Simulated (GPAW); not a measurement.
# CH3BFO (SMILES CO[B]F), run twice

Aim: the charge distribution of CH3BFO at UPBE/real-space grid (scalar-relativistic datasets).

Program for the calculation: GPAW 26.7.0.

3 further runs of the same task are left out: 3 set aside as unsound or not needed.

## Step 1: The molecule

CH3BFO has 7 atoms, charge 0, and is taken as a doublet. SMILES: `CO[B]F`. Geometry: relaxed at GFN2-xTB. This is one conformer, not always the lowest.

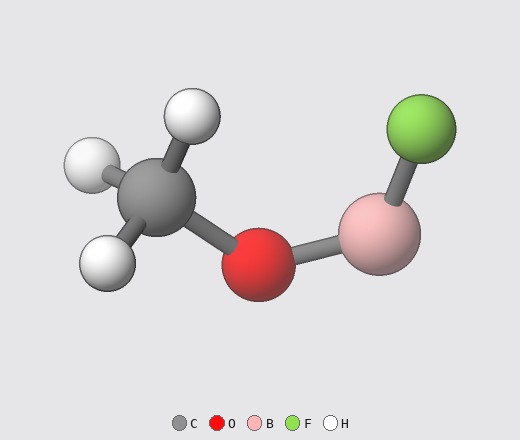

The structure, seen from a chosen angle (carbon grey, oxygen red, boron pink, fluorine green, hydrogen white).

## Step 2: Try one

run.xyz reads:

```xyz
7

C     -0.567050     0.323340     0.423810
O      0.667870    -0.393090     0.532230
B      1.426440    -0.820060    -0.449210
F      1.088520    -0.608140    -1.740100
H     -1.353120    -0.295410     0.856070
H     -0.466850     1.245750     0.995420
H     -0.795800     0.547610    -0.618210
```

calc.py reads:

```python
import numpy as np
from ase.io import read
from ase.units import Debye
from gpaw import GPAW

# Structure
mol = read("run.xyz")
mol.center(vacuum=4.5)
mol.set_initial_magnetic_moments([0.5, 0.5, 0.5, 0.5, 0.0, 0.0, 0.0])

# Ground state
dft = GPAW(mode="fd",
           h=0.2,
           xc="PBE",
           occupations={"name": "fermi-dirac", "width": 0.02, "fixmagmom": True},
           maxiter=96,
           symmetry="off",
           txt="-")
mol.calc = dft

energy = mol.get_potential_energy()
print(f"Energy = {energy:.5f} eV")
forces = mol.get_forces()
print("Forces (eV/Ang)")
for symbol, f in zip(mol.symbols, forces):
    print(f'{symbol:2} {f[0]:9.4f} {f[1]:9.4f} {f[2]:9.4f}')
dipole = mol.get_dipole_moment() / Debye
print(f"Dipole: {np.linalg.norm(dipole):.3f} D")
```

Command:

```sh
python3 -u calc.py | tee calc.out
```

The program printed:

```text
[...]
Number of symmetries: 1
[...]
  Number of IBZ points: 1
[...]
Spin-components: 2 (collinear spins)
Bands:           19
[...]
  Valence electrons: 23.0
[...]
  Grid points: [60 56 60]
  Charge: 0.0  # |e|
[...]
    cutoffs:
[...]
occupation numbers:
  Fixed magnetic moment: 2.000
[...]
xc functional:
  name: PBE with 2 nearest neighbor stencil
[...]
|iter     |     time |      energy | eigst |  dens |  magmom |
[...]
|iter:   1| 00:00:06 |  -35.771652 | +1.15 |       |  +1.9914|
[...]
|iter:  24| 00:01:28 |  -34.454724c| -7.63c| -5.26c|  +2.0000|
Converged in 24 steps
[...]
Energy contributions relative to reference atoms: (reference = -6489.521256)
Energy contributions:
  Kinetic:          45.003595
  Coulomb:         -45.731496
  Zero:              1.102272
  External:          0.000000
  Xc:              -34.815232
  Entropy:          -0.027726
  Spinorbit:         0.000000
  ----------------------------
  Free energy:     -34.468587
  Extrapolated:    -34.454724
dipole moment: (-0.740985, 0.408134, 0.335911)  # |e|*Ang
Total magnetic moment: (0.000000, 0.000000, 2.000000)
Local magnetic moments
|        x |        y |         z |
|----------|----------|-----------|
| 0.000000 | 0.000000 |  0.035386 |  # C    0
| 0.000000 | 0.000000 |  0.235670 |  # O    1
| 0.000000 | 0.000000 |  0.228320 |  # B    2
| 0.000000 | 0.000000 |  0.105798 |  # F    3
| 0.000000 | 0.000000 |  0.022547 |  # H    4
| 0.000000 | 0.000000 |  0.019464 |  # H    5
| 0.000000 | 0.000000 | -0.000665 |  # H    6
Fermi levels: -1.341, -8.581
Eigenvalues  # (at kpt = [0.000, 0.000, 0.000])
| band index |      eig [eV] | occ [0-1] |      eig [eV] | occ [0-1] |
|------------|---------------|-----------|---------------|-----------|
|          0 |       -30.222 |     1.000 |       -29.973 |     1.000 |
|        ... |               |           |               |           |
|          4 |       -13.161 |     1.000 |       -12.924 |     1.000 |
|          5 |       -13.041 |     1.000 |       -12.488 |     1.000 |
|          6 |       -12.541 |     1.000 |       -12.270 |     1.000 |
|          7 |       -10.960 |     1.000 |       -10.506 |     1.000 |
|          8 |       -10.496 |     1.000 |       -10.253 |     1.000 |
|          9 |        -9.457 |     1.000 |        -9.013 |     1.000 |
|         10 |        -9.239 |     1.000 |        -8.581 |     0.500 |
|         11 |        -5.010 |     1.000 |        -2.265 |     0.000 |
|         12 |        -1.341 |     0.500 |        -0.606 |     0.000 |
|         13 |        -0.845 |     0.000 |         0.251 |     0.000 |
[...]
Gap: 0.925 eV
Transition (v -> c):
[...]
Forces (eV/Ang)
C     1.0023   -0.3961   -0.8425
O    -3.4307    1.8781    4.0771
B     3.0218   -1.6812   -3.2695
F     0.1528   -0.1407   -0.5628
H    -0.3514   -0.2223    0.4145
H    -0.0292    0.2997    0.4651
H    -0.0731   -0.0015   -0.2303
Dipole: 4.372 D
```

Wall time 89 s (1 thread of AMD EPYC 7R13 (Zen 3), shared host); peak memory 0.75 GiB.

## Step 3: What went wrong

It ran to the end. The result can't be trusted all the same.

Cause: the spin state typed doesn't suit the molecule. Among its listed settings the sound run differs in this, and the input shows the rest: multiplicity 2 in place of 3.

## Step 4: Second attempt

CH3BFO.xyz reads:

```xyz
7

C     -0.567050     0.323340     0.423810
O      0.667870    -0.393090     0.532230
B      1.426440    -0.820060    -0.449210
F      1.088520    -0.608140    -1.740100
H     -1.353120    -0.295410     0.856070
H     -0.466850     1.245750     0.995420
H     -0.795800     0.547610    -0.618210
```

sp.py reads:

```python
import numpy as np
from ase.io import read
from ase.units import Debye
from gpaw import GPAW

# Geometry
atoms = read('CH3BFO.xyz')
atoms.center(vacuum=4.5)
atoms.set_initial_magnetic_moments([0.25, 0.25, 0.25, 0.25, 0.0, 0.0, 0.0])

# Calculator
dft = GPAW(mode='fd',
           occupations={'name': 'fermi-dirac', 'width': 0.02, 'fixmagmom': True},
           h=0.2,
           xc='PBE',
           maxiter=100,
           symmetry='off',
           txt='-')
atoms.calc = dft

energy = atoms.get_potential_energy()
print(f'Energy = {energy:.5f} eV')
forces = atoms.get_forces()
print('Forces (eV/Ang)')
for symbol, f in zip(atoms.symbols, forces):
    print(f'{symbol:2} {f[0]:9.4f} {f[1]:9.4f} {f[2]:9.4f}')
dipole = atoms.get_dipole_moment() / Debye
print(f'Dipole                  {np.linalg.norm(dipole):.3f} D')
```

Command:

```sh
OMP_NUM_THREADS=1 python sp.py
```

The program printed (excerpt; [...] marks lines left out):

```text
[...]
Number of symmetries: 1
[...]
  Number of IBZ points: 1
[...]
Spin-components: 2 (collinear spins)
Bands:           19
[...]
  Valence electrons: 23.0
[...]
  Grid points: [60 56 60]
  Charge: 0.0  # |e|
[...]
    cutoffs:
[...]
occupation numbers:
  Fixed magnetic moment: 1.000
[...]
xc functional:
  name: PBE with 2 nearest neighbor stencil
[...]
|iter     |     time |      energy | eigst |  dens |  magmom |
[...]
|iter:   1| 00:00:06 |  -40.315932 | +1.15 |       |  +0.9957|
[...]
|iter:  15| 00:00:46 |  -38.022887c| -7.74c| -5.70c|  +1.0000|
Converged in 15 steps
[...]
Energy contributions relative to reference atoms: (reference = -6489.521256)
Energy contributions:
  Kinetic:          42.616795
  Coulomb:         -45.902145
  Zero:              1.111056
  External:          0.000000
  Xc:              -35.848594
  Entropy:          -0.000000
  Spinorbit:         0.000000
  ----------------------------
  Free energy:     -38.022887
  Extrapolated:    -38.022887
dipole moment: (-0.376744, 0.215648, 0.149130)  # |e|*Ang
Total magnetic moment: (0.000000, 0.000000, 1.000000)
Local magnetic moments
|        x |        y |         z |
|----------|----------|-----------|
| 0.000000 | 0.000000 |  0.018747 |  # C    0
| 0.000000 | 0.000000 |  0.012346 |  # O    1
| 0.000000 | 0.000000 |  0.164159 |  # B    2
| 0.000000 | 0.000000 |  0.047399 |  # F    3
| 0.000000 | 0.000000 | -0.000903 |  # H    4
| 0.000000 | 0.000000 | -0.000846 |  # H    5
| 0.000000 | 0.000000 | -0.000044 |  # H    6
Fermi levels: -3.713, -6.073
[...]
Gap: 2.496 eV
Transition (v -> c):
[...]
Forces (eV/Ang)
C    -0.0302    0.0050   -0.1248
O     0.0394   -0.0713    1.2512
B    -0.0694    0.0750   -1.1472
F     0.6688   -0.4377    0.1055
H    -0.1933   -0.0850    0.0930
H    -0.0195    0.1967    0.1097
H    -0.1017    0.0510   -0.2357
Dipole                  2.205 D
```

Run time: 47 s. Hardware: 1 thread of AMD EPYC 7R13 (Zen 3), shared host; peak memory 0.72 GiB.

## Step 5: What came out

At UPBE/real-space grid (scalar-relativistic datasets):

| quantity | value |
| --- | --- |
| energy as printed (from the program's reference atoms) | -38.0229 eV |
| dipole moment | 2.20 D |
| HOMO energy (highest over α and β) | -5.21 eV |
| LUMO energy (lowest over α and β) | -2.71 eV |
